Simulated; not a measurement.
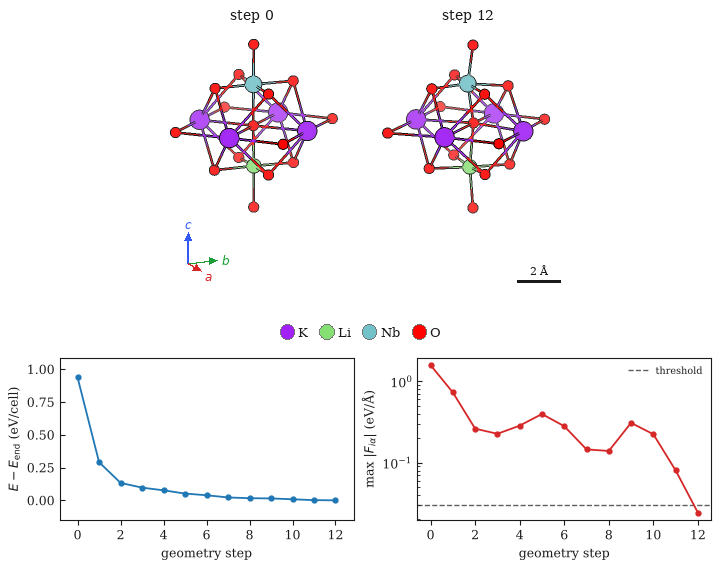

First and last geometry of a relaxation of a defect cell of composition K8Li2Nb6O24, with the history of the run. The picture is a ball-and-stick view of the atoms within 4.2 Å of the atom that moves most (axes of the cell of the calculation (origin shifted)), seen slightly off an axis.

Computed with DFT, PBEsol, PAW, plane waves.

The input:
```yaml
crystal:
  lattice:
    - [7.972960, 0.000000, 0.000000]
    - [0.000000, 7.972960, 0.000000]
    - [0.000000, 0.000000, 7.972960]
  atoms:
    - { symbol: K, position: [0.997558, 0.996996, 0.000674] }
    - { symbol: K, position: [0.994139, 0.001246, 0.496611] }
    - { symbol: K, position: [0.001188, 0.498955, 0.004470] }
    - { symbol: K, position: [0.001625, 0.499103, 0.501194] }
    - { symbol: K, position: [0.502097, 0.996440, 0.002711] }
    - { symbol: K, position: [0.496997, 0.001288, 0.499009] }
    - { symbol: K, position: [0.498633, 0.500027, 0.997208] }
    - { symbol: K, position: [0.503218, 0.496516, 0.502188] }
    - { symbol: Li, position: [0.251507, 0.250111, 0.250799], spin: 0.143 }
    - { symbol: Li, position: [0.250335, 0.753277, 0.755689], spin: 0.143 }
    - { symbol: Nb, position: [0.256251, 0.245937, 0.753192] }
    - { symbol: Nb, position: [0.247376, 0.749422, 0.251502] }
    - { symbol: Nb, position: [0.748451, 0.250402, 0.250355] }
    - { symbol: Nb, position: [0.751135, 0.245035, 0.745050] }
    - { symbol: Nb, position: [0.751367, 0.751594, 0.246499] }
    - { symbol: Nb, position: [0.748564, 0.748733, 0.751361] }
    - { symbol: O, position: [0.249085, 0.250222, 0.997325], spin: 0.143 }
    - { symbol: O, position: [0.249717, 0.247155, 0.498304], spin: 0.143 }
    - { symbol: O, position: [0.253996, 0.752160, 0.998950], spin: 0.143 }
    - { symbol: O, position: [0.250051, 0.751010, 0.498450], spin: 0.143 }
    - { symbol: O, position: [0.754452, 0.249697, 0.001379] }
    - { symbol: O, position: [0.752027, 0.249383, 0.497878] }
    - { symbol: O, position: [0.750703, 0.748211, 0.001141] }
    - { symbol: O, position: [0.752366, 0.745544, 0.502624] }
    - { symbol: O, position: [0.003345, 0.246965, 0.246086], spin: 0.143 }
    - { symbol: O, position: [0.997958, 0.249402, 0.755286] }
    - { symbol: O, position: [0.998057, 0.747788, 0.249300] }
    - { symbol: O, position: [0.002943, 0.745231, 0.749133], spin: 0.143 }
    - { symbol: O, position: [0.501683, 0.250199, 0.252303], spin: 0.143 }
    - { symbol: O, position: [0.501640, 0.250467, 0.748950] }
    - { symbol: O, position: [0.499077, 0.747115, 0.249223] }
    - { symbol: O, position: [0.500233, 0.750698, 0.749631], spin: 0.143 }
    - { symbol: O, position: [0.251872, 0.998813, 0.246049], spin: 0.143 }
    - { symbol: O, position: [0.251624, 0.003298, 0.748529], spin: 0.143 }
    - { symbol: O, position: [0.246025, 0.504890, 0.249136], spin: 0.143 }
    - { symbol: O, position: [0.249549, 0.501685, 0.751573], spin: 0.143 }
    - { symbol: O, position: [0.751163, 0.003008, 0.247664] }
    - { symbol: O, position: [0.749283, 0.998482, 0.748064] }
    - { symbol: O, position: [0.748418, 0.501806, 0.250546] }
    - { symbol: O, position: [0.750032, 0.497413, 0.746560] }
  symmetry: { detect: false }
kpoints:
  mp_grid: { grid: [1, 1, 1], shift: [0.25, 0.25, 0.25] }
hamiltonian:
  xc: pbesol
magnetization:
  spin_polarized: true
scf:
  occupations: { method: fermi_dirac, width: 0.01 }
relax:
  f_tol: 0.03
  max_steps: 80
  escape_saddle: false
  adjacent_minimum: "off"
output:
  forces: true
  eigenvalues: true
  populations: true
```

Command:
```bash
dft run in.yaml --threads 8 --pin off --max-ram 118750MiB --runs-dir r --events-out ev --progress --plain --backend cuda --devices 0, --max-vram 170GiB
```

> Did the run converge, and what did it change?

It converged. O18 moves most: 0.26 Å roughly along [−1 3 1]. By element the largest moves are O 0.26 Å, K 0.13 Å, Nb 0.10 Å, Li 0.07 Å. The cell stays as it was. Some distances before and after: K4–O18 2.819 → 2.626 Å, K6–O18 2.780 → 2.958 Å, Li9–O18 1.974 → 2.136 Å, K8–O36 2.836 → 2.676 Å. Among the angles between lasting bonds that change: O18–Nb11–O36 89.3° → 72.6°, O17–Nb11–O18 176.6° → 162.1°, Li9–O18–Nb11 178.1° → 164.8°. The energy falls by 0.937 eV per cell of the calculation in 12 geometry steps. The largest force component goes from 1.6 to 0.024 eV/Å.

Limits of the set-up: the periodic images lie only 8.0 Å apart, so the values are limited by the cell's size.

Run time: the PBEsol relaxation behind this (40 atoms in its input) took 12 s of wall time on one NVIDIA GB200 GPU, with 8 threads of Arm Neoverse V2. The host was shared, and the program was a development build.
